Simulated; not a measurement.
# LiBeF3: what a guessed cell relaxes into

Aim: relax a trial structure of LiBeF3 and see where it ends.

Method: DFT PBE, scalar-relativistic, plane waves, PAW.

### Step 1. The structure to begin with

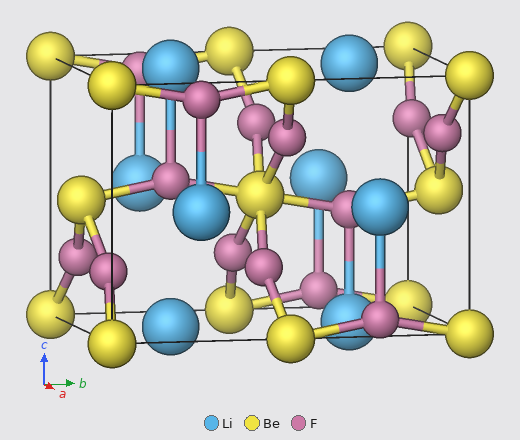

Start, viewed slightly off an axis; lithium blue, beryllium yellow, fluorine pink. Atoms on the faces are drawn again on the opposite ones. The cell drawn here is the conventional one.

Coordinates:

```xyz
10
Lattice="-2.4889 3.5198 2.4889 2.4889 -3.5198 2.4889 2.4889 3.5198 -2.4889" Properties=species:S:1:pos:R:3 pbc="T T T"
Li    2.4889    1.7599    0.0000
Li    0.0000    1.7599    2.4889
Be    0.0000    0.0000    0.0000
Be    0.0000    3.5198    0.0000
F     2.4889   -1.7599    2.1639
F     1.2444    3.2900    1.2444
F     1.2444    3.7496   -1.2444
F     0.0000    5.2797    0.3250
F     1.2444    0.2298    1.2444
F    -1.2444    3.2900    1.2444
```

The cell is invented: perovskite family, tilts a0b-b- (Imma, No. 74). Its size is a rough estimate.

### Step 2. A first look at the guess

input.yaml

```yaml
crystal:
  lattice:
    - [-2.48885791, 3.5197766, 2.48885791]
    - [2.48885791, -3.5197766, 2.48885791]
    - [2.48885791, 3.5197766, -2.48885791]
  atoms:
    - { symbol: Li, position: [0.25, 0.5, 0.75] }
    - { symbol: Li, position: [0.75, 0.5, 0.25] }
    - { symbol: Be, position: [0.0, 0.0, 0.0] }
    - { symbol: Be, position: [0.5, 0.0, 0.5] }
    - { symbol: F, position: [0.18471868, 0.93471868, 0.25] }
    - { symbol: F, position: [0.71735934, 0.5, 0.71735934] }
    - { symbol: F, position: [0.28264066, 0.0, 0.78264066] }
    - { symbol: F, position: [0.81528132, 0.06528132, 0.75] }
    - { symbol: F, position: [0.28264066, 0.5, 0.28264066] }
    - { symbol: F, position: [0.71735934, 0.0, 0.21735934] }
basis:
  ecutwfc: 420
kpoints:
  mp_grid: { grid: [6, 6, 6] }
hamiltonian:
  xc: pbe
scf:
  occupations: { method: gaussian, width: 0.1 }
  lower_state_search: "off"
output:
  forces: true
  stress: true
  eigenvalues: true
```

The run is started by

```console
> dft run input.yaml --threads 1 --pin off --max-ram 2560MiB --backend cpu --events-out ev --progress --plain --runs-dir out
```

The program printed, shortened:

```text
[...]
SCF converged after 7 iterations
Free energy (F): -5457.110751 eV
[...]
E sigma→0 (E₀):  -5457.110751 eV
Fermi energy:    5.728523 eV
[...]
--- Forces (eV/Å), atoms counted from 1 ---
  atom   1  Li    -0.00000000     0.00000000     0.04721086
  atom   2  Li     0.00000000    -0.00000000    -0.04721086
  atom   3  Be    -0.00000000    -0.00000000     0.00000000
  atom   4  Be    -0.00000000    -0.00000000    -0.00000000
  atom   5  F     -0.00000000    -0.00000000    -0.34795731
  atom   6  F      0.00000000    -0.25245943     0.00000000
  atom   7  F     -0.00000000     0.25245943     0.00000000
  atom   8  F      0.00000000     0.00000000     0.34795731
[...]
--- Stress (GPa, compression-positive) ---
       -3.077901       0.000000       0.000000
        0.000000      -3.811457      -0.000000
        0.000000      -0.000000      -5.882918
  P = ⅓ Tr σ = -4.2574 GPa (-42.574 kbar)
--- Band table (eV; the first three rows and the last of 46) ---
[...]
```

Wall time 15 s (1 thread of Arm Neoverse N1, shared host); peak memory 0.39 GiB.

Read-out: pressure -4.3 GPa, largest force 0.35 eV/Å, gap on this mesh 7.62 eV. A guess like this is first relaxed loosely on the coarse mesh.

### Step 3. Rough relaxation on the coarse mesh

input.yaml, as its differences from that of step 2:

```diff
@@ -29 +29,6 @@
   eigenvalues: true
+relax:
+  adjacent_minimum: "off"
+  f_tol: 0.04
+  max_steps: 70
+  cell: { stress_tol: 0.4 }
```

The run is started by

```console
> dft run input.yaml --threads 1 --pin off --max-ram 2560MiB --backend cpu --events-out ev --progress --plain --runs-dir out
```

The program printed:

```text
Warning: RAYON_NUM_THREADS=1 ignored (pool sized by the plan → 1); use --threads N
Engine: dft, aarch64-unknown-linux-gnu
Pseudopotentials: kind: paw
Pseudopotential: Li, paw, valence charge 3, recommended cutoff 420 eV (normal), Li.paw
Pseudopotential: Be, paw, valence charge 2, recommended cutoff 420 eV (normal), Be.paw
Pseudopotential: F, paw, valence charge 7, recommended cutoff 420 eV (normal), F.paw
Functional definition: PBE
  parameter kappa = 0.804
  parameter beta = 0.06672455060314922
  exchange = pbe_x(kappa = kappa, mu = beta*pi^2/3)
  correlation = pbe_c(beta = beta)
Crystal: 10 atoms, lattice volume = 87.212 Å³
Basis set: ecut = 420 eV, 1687 PW (Γ), exchange–correlation on 72×72×72 points (8 copies of the dense FFT grid, shifted against one another)
Bands: 36, of which v1, the nominal top of the filled ones, is band 26 counted from 1 (25 counted from 0)
Symmetry: 8 space group operations
Space group: Imma (ITA 74), of the structure as read, at distance tolerance 4.4e-5 Å
k-points: 46 of 216
Non-local potential: Li, projectors of the file, l = 0: 3, l = 1: 2, l = 2: 1
Non-local potential: Be, projectors of the file, l = 0: 2, l = 1: 2, l = 2: 1
Non-local potential: F, projectors of the file, l = 0: 2, l = 1: 2, l = 2: 1
PAW form: soft (Blöchl's): semilocal exchange-correlation on the pseudo side does not see the compensation charge
PAW one-centre angular grid: Li, 110 points (default); XC on 64 Gauss nodes
PAW one-centre angular grid: Be, 110 points (default); XC on 64 Gauss nodes
PAW one-centre angular grid: F, 110 points (default); XC on 64 Gauss nodes
Initial density: superposition of atomic densities (neutral atoms: chi_scale 0, normalization atom), corrected by the library's trained network
Initial wavefunctions: pseudopotential atomic-orbital guess
Functional: x = pbe(κ = 0.804, μ = 0.2195149727645171), c = pbe(β = 0.06672455060314922)
SCF iter   1: F=—  HF=-5457.110581 eV  |F-HF|=—  |Δ(HF+E_count)|=         —  Δρ=1.38e-3  dr2=1.36e-3  ethr=1.77e-3  ⟨swp⟩=5.7  Hψ=7726  notcnv=0  defer=33
preconditioner: auto → none  [insulator: Δε(μ)=7.627 eV  Ē_g=19.473 eV  σ=0.100 eV  W_gap=1.00  n_scr=14 (ndim 8)  ℏωp=27.5 eV  f_vac=0.019  D(μ)=0.00/eV (n_scr^D=0)  ε∞_Penn≈3.0]
SCF iter   2: F=—  HF=-5457.110653 eV  |F-HF|=—  |Δ(HF+E_count)|=   7.18e-5  Δρ=7.38e-4  dr2=3.17e-4  ethr=2.61e-6  ⟨swp⟩=2.0  Hψ=2759  notcnv=0  defer=51
SCF iter   3: F=—  HF=-5457.110752 eV  |F-HF|=—  |Δ(HF+E_count)|=   9.94e-5  Δρ=3.96e-4  dr2=5.32e-5  ethr=6.10e-7  ⟨swp⟩=2.0  Hψ=2384  notcnv=0  defer=51
SCF iter   4: F=—  HF=-5457.110746 eV  |F-HF|=—  |Δ(HF+E_count)|=   6.12e-6  Δρ=1.05e-4  dr2=2.83e-6  ethr=1.02e-7  ⟨swp⟩=2.0  Hψ=2159  notcnv=0  defer=51
SCF iter   5: F=—  HF=-5457.110752 eV  |F-HF|=—  |Δ(HF+E_count)|=   5.36e-6  Δρ=4.74e-5  dr2=1.21e-6  ethr=5.44e-9  ⟨swp⟩=2.0  Hψ=2517  notcnv=0  defer=51
SCF iter   6: F=—  HF=-5457.110751 eV  |F-HF|=—  |Δ(HF+E_count)|=   2.50e-7  Δρ=1.35e-5  dr2=1.02e-7  ethr=2.33e-9  ⟨swp⟩=2.0  Hψ=2210  notcnv=0  defer=51
SCF iter   7: F=-5457.110751 eV  HF=-5457.110751 eV  |F-HF|=7.89e-10  |Δ(HF+E_count)|=   1.13e-8  Δρ=1.36e-6  dr2=6.08e-10  ethr=1.92e-10  ⟨swp⟩=8.7  Hψ=6814  notcnv=0
SCF 1 converged in 7 iterations: F = -5457.110751 eV  dr2 = 6.08e-10
relax step   1: F+E_penalty+E_count = -5457.11075136 eV  Δ(F+E_penalty+E_count) = +0.000e0 eV  max|allowed force component| = 3.480e-1 eV/Å  Δτ_max = 0.0000 Å  P = -4.257 GPa  Ω = 87.212 Å³  (7 SCF iters, dr2 threshold 1.00e-7 eV, accepted)
Crystal: 10 atoms, lattice volume = 85.163 Å³
Basis set: ecut = 420 eV, 1671 PW (Γ), exchange–correlation on 72×72×72 points (8 copies of the dense FFT grid, shifted against one another)
Initial density: handed on by an earlier stage of this run
Initial wavefunctions: those handed on with the density
iter 1 solved again at ethr=2.09e-5 eV; its pass at ethr=3.10e-3 eV (dr2=1.09e-2 eV) is discarded
SCF iter   1: F=—  HF=-5457.247870 eV  |F-HF|=—  |Δ(HF+E_count)|=         —  Δρ=5.62e-3  dr2=1.10e-2  ethr=2.09e-5  ⟨swp⟩=1.3  Hψ=7940  notcnv=0
preconditioner: auto → none  [insulator: Δε(μ)=7.869 eV  Ē_g=19.726 eV  σ=0.100 eV  W_gap=1.00  n_scr=14 (ndim 8)  ℏωp=27.9 eV  f_vac=0.011  D(μ)=0.00/eV (n_scr^D=0)  ε∞_Penn≈3.0]
SCF iter   2: F=—  HF=-5457.246809 eV  |F-HF|=—  |Δ(HF+E_count)|=   1.06e-3  Δρ=2.46e-3  dr2=1.69e-3  ethr=2.09e-5  ⟨swp⟩=2.3  Hψ=2576  notcnv=0
SCF iter   3: F=—  HF=-5457.247355 eV  |F-HF|=—  |Δ(HF+E_count)|=   5.46e-4  Δρ=8.70e-4  dr2=2.92e-4  ethr=3.25e-6  ⟨swp⟩=2.1  Hψ=2398  notcnv=0
SCF iter   4: F=—  HF=-5457.247285 eV  |F-HF|=—  |Δ(HF+E_count)|=   7.01e-5  Δρ=2.47e-4  dr2=1.65e-5  ethr=5.62e-7  ⟨swp⟩=2.0  Hψ=2560  notcnv=0
SCF iter   5: F=—  HF=-5457.247291 eV  |F-HF|=—  |Δ(HF+E_count)|=   6.11e-6  Δρ=6.47e-5  dr2=1.81e-6  ethr=3.18e-8  ⟨swp⟩=2.0  Hψ=2447  notcnv=0
SCF iter   6: F=-5457.247291 eV  HF=-5457.247291 eV  |F-HF|=2.66e-8  |Δ(HF+E_count)|=   2.17e-7  Δρ=1.32e-5  dr2=6.47e-8  ethr=1.92e-9  ⟨swp⟩=5.4  Hψ=6349  notcnv=0
SCF 2 converged in 6 iterations: F = -5457.247291 eV  dr2 = 6.47e-8
relax step   2: F+E_penalty+E_count = -5457.24729100 eV  Δ(F+E_penalty+E_count) = -1.365e-1 eV  max|allowed force component| = 3.667e-1 eV/Å  Δτ_max = 0.0497 Å  P = -2.445 GPa  Ω = 85.163 Å³  energy of the carried Pulay correction = +1.072e-2 eV  (6 SCF iters, dr2 threshold 1.00e-6 eV, accepted)
Crystal: 10 atoms, lattice volume = 80.464 Å³
Basis set: ecut = 420 eV, 1533 PW (Γ), exchange–correlation on 72×72×72 points (8 copies of the dense FFT grid, shifted against one another)
iter 1 solved again at ethr=3.28e-4 eV; its pass at ethr=3.10e-3 eV (dr2=1.71e-1 eV) is discarded
SCF iter   1: F=—  HF=-5457.553789 eV  |F-HF|=—  |Δ(HF+E_count)|=         —  Δρ=2.16e-2  dr2=1.70e-1  ethr=3.28e-4  ⟨swp⟩=1.6  Hψ=8202  notcnv=0
preconditioner: auto → none  [insulator: Δε(μ)=8.526 eV  Ē_g=20.368 eV  σ=0.100 eV  W_gap=1.00  n_scr=14 (ndim 8)  ℏωp=28.7 eV  f_vac=0.008  D(μ)=0.00/eV (n_scr^D=0)  ε∞_Penn≈3.0]
SCF iter   2: F=—  HF=-5457.519884 eV  |F-HF|=—  |Δ(HF+E_count)|=   3.39e-2  Δρ=9.38e-3  dr2=2.19e-2  ethr=3.27e-4  ⟨swp⟩=2.3  Hψ=2918  notcnv=0
SCF iter   3: F=—  HF=-5457.525002 eV  |F-HF|=—  |Δ(HF+E_count)|=   5.12e-3  Δρ=3.06e-3  dr2=3.01e-3  ethr=4.21e-5  ⟨swp⟩=2.1  Hψ=2850  notcnv=0  defer=1
SCF iter   4: F=—  HF=-5457.524962 eV  |F-HF|=—  |Δ(HF+E_count)|=   4.04e-5  Δρ=1.07e-3  dr2=2.90e-4  ethr=5.78e-6  ⟨swp⟩=2.0  Hψ=2617  notcnv=0  defer=2
SCF iter   5: F=—  HF=-5457.525034 eV  |F-HF|=—  |Δ(HF+E_count)|=   7.24e-5  Δρ=3.06e-4  dr2=3.29e-5  ethr=5.57e-7  ⟨swp⟩=2.0  Hψ=2424  notcnv=0  defer=2
SCF iter   6: F=-5457.525033 eV  HF=-5457.525032 eV  |F-HF|=7.12e-7  |Δ(HF+E_count)|=   2.18e-6  Δρ=4.90e-5  dr2=6.77e-7  ethr=1.92e-9  ⟨swp⟩=4.8  Hψ=7852  notcnv=0
SCF 3 converged in 6 iterations: F = -5457.525033 eV  dr2 = 6.77e-7
relax step   3: F+E_penalty+E_count = -5457.52503273 eV  Δ(F+E_penalty+E_count) = -2.777e-1 eV  max|allowed force component| = 1.647e-1 eV/Å  Δτ_max = 0.1952 Å  P = +1.069 GPa  Ω = 80.464 Å³  energy of the carried Pulay correction = +3.629e-2 eV  (6 SCF iters, dr2 threshold 1.00e-6 eV, accepted)
[... 11 lines left out ...]
relax step   4: F+E_penalty+E_count = -5457.53530797 eV  Δ(F+E_penalty+E_count) = -1.028e-2 eV  max|allowed force component| = 1.029e-1 eV/Å  Δτ_max = 0.0612 Å  P = +0.561 GPa  Ω = 80.607 Å³  energy of the carried Pulay correction = +3.549e-2 eV  (6 SCF iters, dr2 threshold 1.00e-6 eV, accepted)
[... 10 lines left out ...]
relax step   5: F+E_penalty+E_count = -5457.54647350 eV  Δ(F+E_penalty+E_count) = -1.117e-2 eV  max|allowed force component| = 2.972e-2 eV/Å  Δτ_max = 0.0206 Å  P = +0.317 GPa  Ω = 80.873 Å³  energy of the carried Pulay correction = +3.401e-2 eV  (5 SCF iters, dr2 threshold 1.00e-6 eV, accepted)
[... 8 lines left out ...]
relax step   6: F+E_penalty+E_count = -5457.54686815 eV  Δ(F+E_penalty+E_count) = -3.946e-4 eV  max|allowed force component| = 1.510e-2 eV/Å  Δτ_max = 0.0064 Å  P = -0.004 GPa  Ω = 81.069 Å³  energy of the carried Pulay correction = +3.292e-2 eV  (4 SCF iters, dr2 threshold 1.00e-6 eV, accepted)
[... 10 lines left out ...]
relax step   7: F+E_penalty+E_count = -5457.52837492 eV  Δ(F+E_penalty+E_count) = +1.849e-2 eV  max|allowed force component| = 1.517e-2 eV/Å  Δτ_max = 0.0000 Å  P = -0.564 GPa  Ω = 81.069 Å³  stress off target by 8.73e-1 GPa  SCF on the basis re-selected at this cell (its energy is not comparable with the rows above)  (6 SCF iters)
[... 10 lines left out ...]
relax step   8: F+E_penalty+E_count = -5457.53201359 eV  Δ(F+E_penalty+E_count) = -3.639e-3 eV  max|allowed force component| = 5.881e-3 eV/Å  Δτ_max = 0.0032 Å  P = +0.186 GPa  Ω = 80.566 Å³  energy of the carried Pulay correction = +2.761e-3 eV  (4 SCF iters, dr2 threshold 1.00e-6 eV, accepted)
iter 1 solved again at ethr=5.99e-7 eV; its pass at ethr=3.10e-3 eV (dr2=3.11e-4 eV) is discarded
SCF iter   1: F=—  HF=-5457.529483 eV  |F-HF|=—  |Δ(HF+E_count)|=         —  Δρ=8.54e-5  dr2=1.30e-6  ethr=5.99e-7  ⟨swp⟩=2.1  Hψ=11100  notcnv=0
preconditioner: auto → none  [insulator: Δε(μ)=8.495 eV  Ē_g=20.417 eV  σ=0.100 eV  W_gap=1.00  n_scr=14 (ndim 8)  ℏωp=28.7 eV  f_vac=0.012  D(μ)=0.00/eV (n_scr^D=0)  ε∞_Penn≈3.0]
SCF iter   2: F=—  HF=-5457.529473 eV  |F-HF|=—  |Δ(HF+E_count)|=   1.03e-5  Δρ=3.82e-5  dr2=3.69e-7  ethr=2.50e-9  ⟨swp⟩=2.0  Hψ=2726  notcnv=0
SCF iter   3: F=—  HF=-5457.529473 eV  |F-HF|=—  |Δ(HF+E_count)|=   1.20e-7  Δρ=1.96e-5  dr2=8.42e-8  ethr=7.09e-10  ⟨swp⟩=2.0  Hψ=2575  notcnv=0
SCF iter   4: F=-5457.529473 eV  HF=-5457.529473 eV  |F-HF|=4.85e-10  |Δ(HF+E_count)|=   4.07e-8  Δρ=2.12e-6  dr2=1.70e-9  ethr=1.23e-11  ⟨swp⟩=3.2  Hψ=6268  notcnv=0
SCF 9 converged in 4 iterations: F = -5457.529473 eV  dr2 = 1.70e-9
relax step   9: F+E_penalty+E_count = -5457.52947332 eV  Δ(F+E_penalty+E_count) = +2.540e-3 eV  max|allowed force component| = 5.790e-3 eV/Å  Δτ_max = 0.0000 Å  P = +0.139 GPa  Ω = 80.566 Å³  stress off target by 2.03e-1 GPa  SCF on the basis re-selected at this cell (its energy is not comparable with the rows above)  (4 SCF iters)
basis re-selected at this cell: Δ(F+E_penalty+E_count) = +2.540e-3 eV, ΔP = -0.047 GPa vs the last step (what re-selecting the basis moved, of the pressure what is left beyond the Pulay correction that the steps carried, after the strain that the cell walked since its last selection, with what the two solves' SCF thresholds leave and, on support functions, any second-order correction that the steps lacked; it is no measure of the basis error at this ecutwfc). This SCF's stress stands 2.03e-1 GPa from its target on what of the cell is left free (relax.cell.stress_tol is 4.00e-1 GPa) and its largest allowed force component is 5.79e-3 eV/Å (relax.f_tol is 4.00e-2 eV/Å): within both
SCF converged after 4 iterations
Free energy (F): -5457.529473 eV
Harris-Foulkes:  -5457.529473 eV  (|F-HF|=4.85e-10)
Internal energy: -5457.529473 eV  (E = F + TS)
E sigma→0 (E₀):  -5457.529473 eV
Fermi energy:    6.641914 eV
--- Per-component energies (eV) ---
  E_band       = -366.188814
  E_kinetic    = 1329.916772
  E_local      = -3460.217843  (includes V_loc(G=0)·N_el)
  E_nonlocal   = 381.996206
  E_hartree    = 1247.306351
  E_xc         = -541.915540
  E_vxc        = -685.994237  (∫ρ·V_xc dr)
  E_paw        = -1365.671181  (= ΣΔE_a)
  E_vpaw       = -426.516802  (= ΣTr[D̂ρ^β])
  E_aug_tail   = 0.012605  (compensation charges beyond the density's cutoff)
  E_ewald      = -3048.956844
  E_smearing   = -0.000000  (= −TS)
  E_closure    = -0.000000  (closes the sum)
  Σ components = -5457.529473   (vs F -5457.529473, Δ=0.00e0)
--- Forces (eV/Å), atoms counted from 1 ---
  atom   1  Li     0.00000000     0.00000000     0.00352163
  atom   2  Li     0.00000000     0.00000000    -0.00352163
  atom   3  Be     0.00000000     0.00000000     0.00000000
  atom   4  Be     0.00000000     0.00000000    -0.00000000
  atom   5  F      0.00000000     0.00000000    -0.00579039
  atom   6  F      0.00000000    -0.00305527     0.00000000
  atom   7  F      0.00000000     0.00305527     0.00000000
  atom   8  F      0.00000000     0.00000000     0.00579039
  atom   9  F      0.00000000     0.00305527    -0.00000000
  atom  10  F      0.00000000    -0.00305527     0.00000000
  max |Σ_I F_I| component: 9.76e-19 eV/Å
--- Stress (GPa, compression-positive) ---
        0.088977       0.000000       0.000000
        0.000000       0.125031       0.000000
        0.000000       0.000000       0.202556
  P = ⅓ Tr σ = 0.1389 GPa (1.389 kbar)
--- Band table (eV; the first three rows and the last of 46) ---
  k-point 0: bands = ["-39.2948", "-39.2858", "-19.3287", "-18.2629", "-18.2260", "-17.7560", "-17.6240", "-17.4481", "-3.3963", "-2.5029", "-1.9784", "-1.7117", "-1.1864", "-1.0411", "-1.0176", "0.7938", "1.1738", "1.3314", "1.3429", "1.3751", "1.5513", "1.6969", "1.9766", "2.0503", "2.2258", "2.3369", "10.8890", "14.5613", "15.1588", "15.1635", "16.3204", "16.7074", "17.1923", "17.7464", "17.8939", "18.2393"]
  k-point 1: bands = ["-39.2942", "-39.2863", "-19.2588", "-18.2923", "-18.2317", "-17.7925", "-17.6361", "-17.4693", "-3.2568", "-2.2735", "-2.0360", "-1.7063", "-1.0908", "-0.9154", "-0.7337", "0.6493", "0.9576", "1.0961", "1.1399", "1.4473", "1.5576", "1.6656", "1.8220", "2.0505", "2.1124", "2.2593", "11.2312", "14.6194", "15.1299", "15.4324", "16.4299", "16.7547", "17.2353", "17.4502", "17.7903", "18.0917"]
  k-point 2: bands = ["-39.2925", "-39.2879", "-19.0626", "-18.4950", "-18.1439", "-17.8877", "-17.6363", "-17.5247", "-2.9054", "-2.2041", "-1.6561", "-1.5362", "-0.8440", "-0.6263", "-0.2041", "0.2146", "0.3899", "0.5579", "1.1881", "1.1950", "1.2865", "1.5628", "1.6709", "1.8906", "2.0816", "2.1672", "12.0756", "14.0437", "15.6617", "16.0200", "16.6203", "16.9162", "17.0745", "17.3412", "17.6636", "17.9190"]
  k-point 45: bands = ["-39.2929", "-39.2872", "-18.8609", "-18.4514", "-18.4033", "-17.8896", "-17.6190", "-17.5834", "-2.8138", "-1.8838", "-1.5391", "-1.3060", "-0.7201", "-0.5970", "-0.4726", "0.1843", "0.6597", "0.7882", "0.8411", "1.2484", "1.2554", "1.4343", "1.4622", "1.5525", "1.7663", "2.3734", "13.0742", "14.1078", "14.4109", "14.6771", "16.2741", "16.5681", "17.4318", "17.5775", "17.6836", "18.2371"]
--- Relaxed structure (7 steps of the walk, 7 accepted, 2 SCFs on fresh bases) ---
  F+E_penalty+E_count = -5457.52947332 eV   max|allowed force component| = 5.790e-3 eV/Å   (the final SCF, on the basis selected at the relaxed cell)
  cell:  # Å, volume = 80.5664 Å³
    - [-2.4712425603831107, 3.4685788238391213, 2.3497780177880667]
    - [2.4712425603831107, -3.4685788238391213, 2.3497780177880667]
    - [2.4712425603831107, 3.4685788238391213, -2.3497780177880667]
  atoms:
    - { symbol: Li, position: [0.281687910558504, 0.531687910558504, 0.75] }
    - { symbol: Li, position: [0.7183120894414962, 0.46831208944149616, 0.25] }
    - { symbol: Be, position: [9.076346798454604e-19, 9.060945221938562e-19, 1.540157651604628e-21] }
    - { symbol: Be, position: [0.5, 9.06094522193856e-19, 0.5] }
    - { symbol: F, position: [0.12785244848078037, 0.8778524484807804, 0.25] }
    - { symbol: F, position: [0.6900036305553698, 0.5, 0.6900036305553698] }
    - { symbol: F, position: [0.30999636944463016, 0.0, 0.8099963694446302] }
    - { symbol: F, position: [0.8721475515192196, 0.1221475515192196, 0.75] }
    - { symbol: F, position: [0.3099963694446301, 0.5, 0.3099963694446301] }
    - { symbol: F, position: [0.6900036305553698, 0.0, 0.19000363055536984] }
```

Wall time 2.3 min (1 thread of Arm Neoverse N1, shared host); peak memory 0.41 GiB.

Relaxation path:

```csv
step,E - E(step 1) (eV/cell),largest force component (eV/Å),pressure (GPa),volume (Å³)
1,0.0000,0.3480,-4.26,87.21
2,-0.1365,0.3667,-2.44,85.16
3,-0.4143,0.1647,1.07,80.46
4,-0.4246,0.1029,0.56,80.61
5,-0.4357,0.0297,0.32,80.87
6,-0.4361,0.0151,0.00,81.07
7,-0.4176,0.0152,-0.56,81.07
8,-0.4213,0.0059,0.19,80.57
9,-0.4187,0.0058,0.14,80.57
```

Step 1 is the start. Steps 7, 9 each repeat the geometry before them on a plane-wave basis chosen anew, so the energy can jump there without any move.

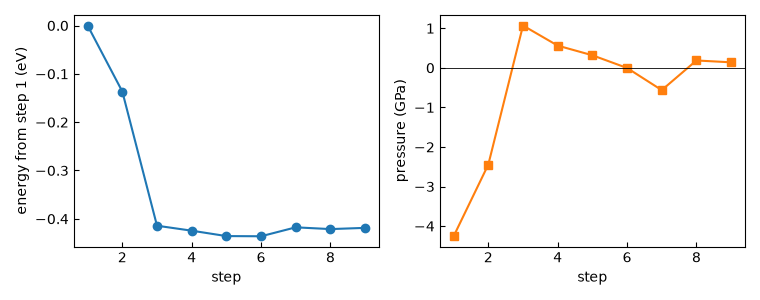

Energy and pressure along the relaxation.

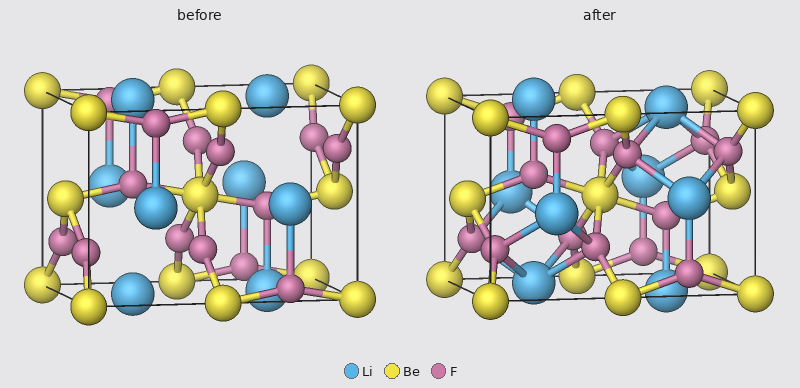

Before and after, at one scale.

Lengths and angles in the start's conventional setting:

|  | before | after | change |
| --- | --- | --- | --- |
| a (Å) | 4.978 | 4.942 | -0.7 % |
| b (Å) | 7.040 | 6.937 | -1.5 % |
| c (Å) | 4.978 | 4.700 | -5.6 % |
| volume (Å³/atom) | 8.72 | 8.06 | -7.6 % |
| shortest distance (Å) | 1.775 | 1.755 | -1.1 % |
| space group (0.01 Å) | Imma | Imma | same |

The run keeps the 8 symmetry operations of the start, so it could not have lowered the symmetry.

[end of part 1 of 2]
